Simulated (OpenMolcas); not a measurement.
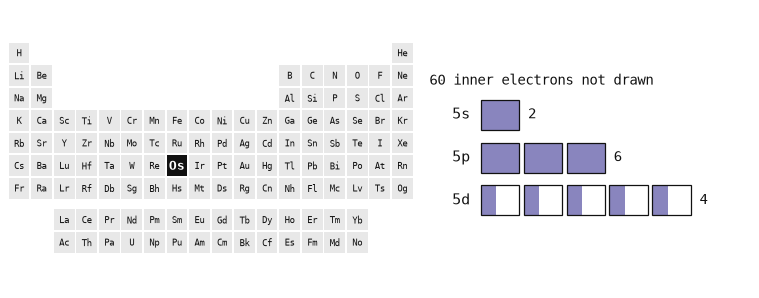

**Figure 1.** Left, the place of osmium in the periodic table; right, the outer shells of the leading configuration of the lowest level: a box for each of the 2l + 1 orbitals, shaded by the share of the shell that is filled, with the electron count at the right.

**Run report: Os⁴⁺ complex, multiconfigurational calculation (part 1 of 2)**

Os⁴⁺ with 4 ligands (S; tetrahedron, 2.41 Å), neutralised by 4 outer point charges of +1 e, whose field is part of the energies. Computed at this level: state-averaged CASSCF, active space 4 electrons in the shell 5d, basis ANO-RCC-VDZP on the metal and ANO-RCC-VDZP on the ligands, DKH2 scalar Hamiltonian, spin-orbit coupling by RASSI with atomic mean-field integrals (OpenMolcas).

### Input
```
&GATEWAY
Coord
5

Os 0.0 0.0 0.0
S 1.391414 1.391414 1.391414
S 1.391414 -1.391414 -1.391414
S -1.391414 1.391414 -1.391414
S -1.391414 -1.391414 1.391414
Basis=Os.ANO-RCC-VDZP,S.ANO-RCC-VDZP
Group=NoSym
NoMove
AngMom=0.0 0.0 0.0
AMFI
RICD
XField
4 Angstrom 0
2.892525 2.892525 2.892525 1.000000
2.892525 -2.892525 -2.892525 1.000000
-2.892525 2.892525 -2.892525 1.000000
-2.892525 -2.892525 2.892525 1.000000
&SEWARD
&RASSCF
FileOrb=start.orb
Symmetry=1
Spin=5
nActEl=4 0 0
Inactive=70
Ras2=5
CIRoot=5 5 1
SDav=5
CIMx=300
Iter=150 100
PrWF=0.3
OrbListing=Nothing
MaxOrb=0
LevShft=1.0
>>> COPY $Project.JobIph JOB001
&RASSCF
FileOrb=start.orb
Symmetry=1
Spin=3
nActEl=4 0 0
Inactive=70
Ras2=5
CIRoot=45 45 1
SDav=45
CIMx=300
Iter=150 100
PrWF=0.3
OrbListing=Nothing
MaxOrb=0
LevShft=1.0
>>> COPY $Project.JobIph JOB002
&RASSCF
FileOrb=start.orb
Symmetry=1
Spin=1
nActEl=4 0 0
Inactive=70
Ras2=5
CIRoot=50 50 1
SDav=50
CIMx=300
Iter=150 100
PrWF=0.3
OrbListing=Nothing
MaxOrb=0
LevShft=1.0
>>> COPY $Project.JobIph JOB003
&RASSI
NrOfJobIphs=3 5 45 50
1 2 3 4 5
1 2 3 4 5 6 7 8 9 10 11 12 13 14 15 16 17 18 19 20 21 22 23 24 25 26 27
28 29 30 31 32 33 34 35 36 37 38 39 40 41 42 43 44 45
1 2 3 4 5 6 7 8 9 10 11 12 13 14 15 16 17 18 19 20 21 22 23 24 25 26 27
28 29 30 31 32 33 34 35 36 37 38 39 40 41 42 43 44 45 46 47 48 49 50
IphNames
JOB001
JOB002
JOB003
EJob
SpinOrbit
DIPRint=1.0
SOCoupling=1000.0
Subsets=2
Property=9
'ANGMOM' 1 'ANGMOM' 2 'ANGMOM' 3 'MLTPL  1' 1 'MLTPL  1' 2 'MLTPL  1' 3
'AMFI' 1 'AMFI' 2 'AMFI' 3
SOProperty=3
'ANGMOM' 1 'ANGMOM' 2 'ANGMOM' 3
```

The file start.orb holds starting orbitals from an earlier step. A driver script formed the levels outside the program, from RASSI's spin-orbit matrix and the active-space energies, averaged over the components of each term or state.

Hardware: 1 thread of Arm Neoverse V2, 24 GiB of memory available, shared host.

Launched with:
```bash
OMP_NUM_THREADS=1 MOLCAS_MEM=2457 MOLCAS_PROJECT=a pymolcas a.inp > a.log  # once for each step of the input, in one work folder
```

### The program's output (extracts)
```
--- SEWARD ---
Basis set label: OS.ANO-RCC...7S6P4D2F1G.

      Electronic valence basis set:
      ------------------
      Associated Effective Charge  76.000000 au
      Associated Actual Charge     76.000000 au
      Nuclear Model: Point charge

      Shell  nPrim  nBasis  Cartesian Spherical Contaminant
         s      24       7        X
         p      21       6        X
         d      15       4                 X
         f      11       2                 X
         g       4       1                 X
                  Relativistic Douglas-Kroll-Hess integrals:
                    - DKH order of Hamiltonian: 2
                    - DKH order of Properties : 0
                  Atomic mean-field integrals
--- RASSCF ---
Wave function specifications:
      -----------------------------

      Number of closed shell electrons         140
      Number of electrons in active shells       4
      Max number of holes in RAS1 space          0
      Max nr of electrons in RAS3 space          0
      Number of inactive orbitals               70
      Number of active orbitals                  5
      Number of secondary orbitals              65
      Spin quantum number                      2.0
      State symmetry                             1
Orbital specifications:
      -----------------------

      Symmetry species                           1
                                                 a
      Frozen orbitals                            0
      Inactive orbitals                         70
      Active orbitals                            5
      RAS1 orbitals                              0
      RAS2 orbitals                              5
      RAS3 orbitals                              0
      Secondary orbitals                        65
      Deleted orbitals                           0
      Number of basis functions                140
      Number of CSFs                             5
      Number of root(s) required                 5
      Iter CI   SX   CI       RASSCF       Energy    max ROT     max BLB   max BLB  Level Ln srch  Step   QN
          iter iter root      energy       change     param      element    value   shift minimum  type update
 Nr of preliminary CI iterations:   1
      Total energies have been shifted. Add               -18000.00 au
        1   1   10    0  -831.93284037    0.00E+00  -8.32E-02   32  93 1  2.17E-01*  1.42   0.00    SX    NO
        2   1   11    0  -832.76605255   -8.33E-01* -4.89E-02   66 133 1 -1.21E-01*  1.17   0.00    SX    NO
        3   1   11    0  -833.14231479   -3.76E-01* -4.31E-02   70 135 1 -6.15E-02*  1.00   0.00    SX    NO
        4   1   12    0  -833.28702730   -1.45E-01* -2.85E-02   57  72 1  3.78E-02*  0.88   0.00    SX    NO
        5   1   12    0  -833.34097310   -5.39E-02* -2.76E-02   57  72 1  2.41E-02*  0.83   2.35    LS   YES
        6   1   12    0  -833.36657281   -2.56E-02* -2.32E-02   27  79 1  2.77E-02*  0.78   1.40    QN   YES
        7   1   11    0  -833.38224635   -1.57E-02* -1.89E-02   74  99 1 -1.41E-02*  0.78   1.99    LS   YES
        8   1   11    0  -833.38718412   -4.94E-03*  7.94E-03   18 104 1 -1.71E-02*  0.77   1.21    QN   YES
        9   1   10    0  -833.39107176   -3.89E-03*  5.61E-03   33  94 1  7.28E-03*  0.78   1.75    LS   YES
       10   1   11    0  -833.39194097   -8.69E-04*  2.82E-03   18 104 1  1.15E-02*  0.78   1.06    QN   YES
        ...
       22   1    6    0  -833.39320749   -4.69E-08*  2.88E-05   33  94 1  3.23E-05   0.77   2.50    LS   YES
       23   1    6    0  -833.39320752   -2.58E-08* -3.21E-05   64 132 1 -2.81E-05   0.77   0.96    QN   YES
       24   1    6    0  -833.39320753   -1.46E-08* -2.72E-05   64 132 1 -1.88E-05   0.77   2.07    QN   YES
       25   1    5    0  -833.39320754   -7.13E-09  -3.95E-06   43 101 1 -4.64E-06   0.77   1.16    QN   YES
      Convergence after 25 iterations
       26   1    5    0  -833.39320754   -1.53E-09  -3.95E-06   43 101 1 -2.50E-06   0.77   1.16    QN   YES
      Natural orbitals and occupation numbers for root  1
      sym 1:   1.000000   1.000000   0.000000   1.000000   1.000000
      Natural orbitals and occupation numbers for root  2
      sym 1:  -0.000000   1.000000   1.000000   1.000000   1.000000
      Natural orbitals and occupation numbers for root  3
      sym 1:   1.000000  -0.000000   1.000000   1.000000   1.000000
::    RASSCF root number  1 Total energy: -18833.40849062
::    RASSCF root number  2 Total energy: -18833.40849062
::    RASSCF root number  3 Total energy: -18833.40849062
::    RASSCF root number  4 Total energy: -18833.37028293
::    RASSCF root number  5 Total energy: -18833.37028293
--- RASSCF ---
Wave function specifications:
      -----------------------------

      Number of closed shell electrons         140
      Number of electrons in active shells       4
      Max number of holes in RAS1 space          0
      Max nr of electrons in RAS3 space          0
      Number of inactive orbitals               70
      Number of active orbitals                  5
      Number of secondary orbitals              65
      Spin quantum number                      1.0
      State symmetry                             1
Orbital specifications:
      -----------------------

      Symmetry species                           1
                                                 a
      Frozen orbitals                            0
      Inactive orbitals                         70
      Active orbitals                            5
      RAS1 orbitals                              0
      RAS2 orbitals                              5
      RAS3 orbitals                              0
      Secondary orbitals                        65
      Deleted orbitals                           0
      Number of basis functions                140
      Number of CSFs                            45
      Number of root(s) required                45
      Iter CI   SX   CI       RASSCF       Energy    max ROT     max BLB   max BLB  Level Ln srch  Step   QN
          iter iter root      energy       change     param      element    value   shift minimum  type update
 Nr of preliminary CI iterations:   1
      Total energies have been shifted. Add               -18000.00 au
        1   1   10    0  -833.32418923    0.00E+00  -7.34E-03   64  73 1 -9.58E-03*  0.84   0.00    SX    NO
        2   1   10    0  -833.32526032   -1.07E-03* -4.88E-03   64  73 1 -6.37E-03*  0.84   0.00    SX    NO
        3   1   10    0  -833.32580235   -5.42E-04* -3.98E-03   64  73 1 -5.19E-03*  0.84   0.00    SX    NO
        4   1   10    0  -833.32610165   -2.99E-04* -3.12E-03   64  73 1 -4.06E-03*  0.84   0.00    SX    NO
        5   1    9    0  -833.32627394   -1.72E-04* -4.56E-03   64  73 1 -3.32E-03*  0.84   2.50    LS   YES
        6   1    9    0  -833.32644327   -1.69E-04* -5.43E-03   64  73 1 -2.23E-03*  0.84   2.23    LS   YES
        7   1    8    0  -833.32651689   -7.36E-05*  1.11E-03   59  92 1 -1.31E-03*  0.83   1.03    QN   YES
        8   1    8    0  -833.32652972   -1.28E-05*  2.25E-03   59  92 1 -1.12E-03*  0.83   1.96    QN   YES
        9   1    8    0  -833.32654563   -1.59E-05*  7.36E-04   60  71 1 -4.39E-04*  0.83   1.23    QN   YES
       10   1    7    0  -833.32654864   -3.01E-06*  7.40E-04   60  71 1 -2.97E-04*  0.83   2.01    LS   YES
       11   1    7    0  -833.32654958   -9.44E-07*  2.15E-04   59  92 1  3.96E-04*  0.83   0.95    QN   YES
       12   1    7    0  -833.32655117   -1.59E-06*  3.09E-04   59  92 1  2.87E-04*  0.83   2.44    LS   YES
       13   1    7    0  -833.32655197   -7.97E-07*  1.70E-04   73  98 1  1.33E-04*  0.83   0.95    QN   YES
       14   1    7    0  -833.32655216   -1.96E-07*  2.55E-04   59  92 1  1.14E-04*  0.83   2.50    LS   YES
       15   1    7    0  -833.32655225   -8.79E-08* -7.58E-05   59  92 1  9.02E-05   0.83   0.83    QN   YES
       16   1    6    0  -833.32655230   -4.67E-08*  1.14E-04   59  92 1  5.19E-05   0.83   2.50    LS   YES
       17   1    6    0  -833.32655229    9.32E-09  -4.74E-05   73  98 1  4.61E-05   0.83   0.40    LS   YES
      Convergence after 17 iterations
       18   1    6    0  -833.32655230   -1.68E-08* -4.74E-05   22 102 1 -2.93E-05   0.83   0.40    LS   YES
      Natural orbitals and occupation numbers for root  1
      sym 1:   0.048562   0.737705   0.281985   1.709279   1.222469
      Natural orbitals and occupation numbers for root  2
      sym 1:   0.049223   0.313116   0.705398   1.675519   1.256745
      Natural orbitals and occupation numbers for root  3
      sym 1:   0.096800   0.050836   0.922759   1.019628   1.909977
::    RASSCF root number  1 Total energy: -18833.38512606
::    RASSCF root number  2 Total energy: -18833.38512606
::    RASSCF root number  3 Total energy: -18833.38512606
::    RASSCF root number  4 Total energy: -18833.37771422
::    RASSCF root number  5 Total energy: -18833.37771422
::    RASSCF root number  6 Total energy: -18833.37771422
::    RASSCF root number  7 Total energy: -18833.35969761
::    RASSCF root number  8 Total energy: -18833.35969761
::    RASSCF root number  9 Total energy: -18833.35969761
::    RASSCF root number 10 Total energy: -18833.35676371
::    RASSCF root number 11 Total energy: -18833.35676371
::    RASSCF root number 12 Total energy: -18833.35604960
::    RASSCF root number 13 Total energy: -18833.35604960
::    RASSCF root number 14 Total energy: -18833.35604960
::    RASSCF root number 15 Total energy: -18833.34806233
::    RASSCF root number 16 Total energy: -18833.34806233
::    RASSCF root number 17 Total energy: -18833.34806233
::    RASSCF root number 18 Total energy: -18833.33925136
::    RASSCF root number 19 Total energy: -18833.33925136
::    RASSCF root number 20 Total energy: -18833.33925136
::    RASSCF root number 21 Total energy: -18833.33458767
::    RASSCF root number 22 Total energy: -18833.32908462
::    RASSCF root number 23 Total energy: -18833.32908462
::    RASSCF root number 24 Total energy: -18833.32908462
::    RASSCF root number 25 Total energy: -18833.32325811
::    RASSCF root number 26 Total energy: -18833.32325811
::    RASSCF root number 27 Total energy: -18833.32082591
::    RASSCF root number 28 Total energy: -18833.32082591
::    RASSCF root number 29 Total energy: -18833.32082591
::    RASSCF root number 30 Total energy: -18833.31667858
--- RASSCF ---
Wave function specifications:
      -----------------------------

      Number of closed shell electrons         140
      Number of electrons in active shells       4
      Max number of holes in RAS1 space          0
      Max nr of electrons in RAS3 space          0
      Number of inactive orbitals               70
      Number of active orbitals                  5
      Number of secondary orbitals              65
      Spin quantum number                      0.0
      State symmetry                             1
Orbital specifications:
      -----------------------

      Symmetry species                           1
                                                 a
      Frozen orbitals                            0
      Inactive orbitals                         70
      Active orbitals                            5
      RAS1 orbitals                              0
      RAS2 orbitals                              5
      RAS3 orbitals                              0
      Secondary orbitals                        65
      Deleted orbitals                           0
      Number of basis functions                140
      Number of CSFs                            50
      Number of root(s) required                50
      Iter CI   SX   CI       RASSCF       Energy    max ROT     max BLB   max BLB  Level Ln srch  Step   QN
          iter iter root      energy       change     param      element    value   shift minimum  type update
 Nr of preliminary CI iterations:   1
      Total energies have been shifted. Add               -18000.00 au
        1   1    9    0  -833.29434314    0.00E+00  -3.31E-03   63  73 1 -4.34E-03*  0.83   0.00    SX    NO
        2   1    9    0  -833.29458004   -2.37E-04* -2.11E-03   63  73 1 -2.75E-03*  0.83   0.00    SX    NO
        3   1    9    0  -833.29469801   -1.18E-04* -1.75E-03   63  73 1 -2.28E-03*  0.83   0.00    SX    NO
        4   1    9    0  -833.29476226   -6.42E-05* -1.34E-03   63  73 1 -1.75E-03*  0.83   0.00    SX    NO
        5   1    8    0  -833.29479870   -3.64E-05* -1.99E-03   63  73 1 -1.44E-03*  0.83   2.50    LS   YES
        6   1    8    0  -833.29483424   -3.55E-05* -2.18E-03   63  73 1 -9.78E-04*  0.83   2.11    LS   YES
        7   1    8    0  -833.29484785   -1.36E-05*  5.31E-04   51  77 1  7.87E-04*  0.83   1.01    QN   YES
        8   1    8    0  -833.29485067   -2.82E-06*  6.21E-04   59  92 1 -5.22E-04*  0.83   1.28    QN   YES
        9   1    7    0  -833.29485335   -2.68E-06*  5.78E-04   51  77 1 -3.99E-04*  0.83   1.93    LS   YES
       10   1    7    0  -833.29485412   -7.72E-07*  1.42E-04   51  77 1 -3.06E-04*  0.83   0.96    QN   YES
       11   1    7    0  -833.29485466   -5.36E-07*  1.93E-04   59 101 1 -1.24E-04*  0.83   2.36    LS   YES
       12   1    7    0  -833.29485491   -2.49E-07* -2.36E-04   51  77 1  3.37E-04*  0.83   0.97    QN   YES
       13   1    7    0  -833.29485516   -2.56E-07* -1.61E-04   51  77 1  1.46E-04*  0.83   1.68    LS   YES
       14   1    6    0  -833.29485523   -6.74E-08* -2.41E-04   59  92 1  7.02E-05   0.83   2.50    LS   YES
       15   1    7    0  -833.29485520    2.95E-08*  1.01E-04   51  77 1 -1.78E-04*  0.83   0.32    QN   YES
       16   1    6    0  -833.29485526   -5.97E-08*  4.71E-05   51  77 1 -6.96E-05   0.83   1.43    QN   YES
       17   1    5    0  -833.29485528   -2.11E-08*  7.06E-05   59  92 1  3.13E-05   0.83   2.50    LS   YES
       18   1    6    0  -833.29485526    2.18E-08*  3.93E-05   51  77 1  1.32E-04*  0.83   0.20    LS   YES
       19   1    6    0  -833.29485528   -2.37E-08*  4.75E-05   51  77 1  6.45E-05   0.83   1.31    QN   YES
       20   1    5    0  -833.29485529   -3.74E-09   7.12E-05   51  77 1  1.76E-05   0.83   2.50    LS   YES
      Convergence after 20 iterations
       21   1    5    0  -833.29485529    2.55E-10   7.12E-05   51  77 1 -5.28E-05   0.83   2.50    LS   YES
      Natural orbitals and occupation numbers for root  1
      sym 1:   0.038183   0.038183   0.038183   1.942726   1.942726
      Natural orbitals and occupation numbers for root  2
      sym 1:   1.899891   0.025461   1.055484   0.082815   0.936349
      Natural orbitals and occupation numbers for root  3
      sym 1:   0.026943   0.211753   0.805175   1.772015   1.184114
::    RASSCF root number  1 Total energy: -18833.39120506
::    RASSCF root number  2 Total energy: -18833.36597003
::    RASSCF root number  3 Total energy: -18833.36597003
::    RASSCF root number  4 Total energy: -18833.36597003
::    RASSCF root number  5 Total energy: -18833.34554951
::    RASSCF root number  6 Total energy: -18833.34554951
::    RASSCF root number  7 Total energy: -18833.34554951
::    RASSCF root number  8 Total energy: -18833.33824490
::    RASSCF root number  9 Total energy: -18833.33824490
::    RASSCF root number 10 Total energy: -18833.33633321
::    RASSCF root number 11 Total energy: -18833.33321201
::    RASSCF root number 12 Total energy: -18833.33321201
::    RASSCF root number 13 Total energy: -18833.33321201
::    RASSCF root number 14 Total energy: -18833.32690212
::    RASSCF root number 15 Total energy: -18833.32435033
::    RASSCF root number 16 Total energy: -18833.32435033
::    RASSCF root number 17 Total energy: -18833.32435033
::    RASSCF root number 18 Total energy: -18833.31400420
::    RASSCF root number 19 Total energy: -18833.31400420
::    RASSCF root number 20 Total energy: -18833.31400420
::    RASSCF root number 21 Total energy: -18833.30854774
::    RASSCF root number 22 Total energy: -18833.30854774
::    RASSCF root number 23 Total energy: -18833.30564033
::    RASSCF root number 24 Total energy: -18833.30564033
::    RASSCF root number 25 Total energy: -18833.30564033
::    RASSCF root number 26 Total energy: -18833.30051313
::    RASSCF root number 27 Total energy: -18833.30051313
::    RASSCF root number 28 Total energy: -18833.29398408
::    RASSCF root number 29 Total energy: -18833.28793655
::    RASSCF root number 30 Total energy: -18833.28575571
```

(Continued in part 2.) Outcome of the run: converged.

Cost: the OpenMolcas run behind this (5 atoms in its input) needed 2.2 min on one thread of Arm Neoverse V2. The machine was shared, so the time is rough.
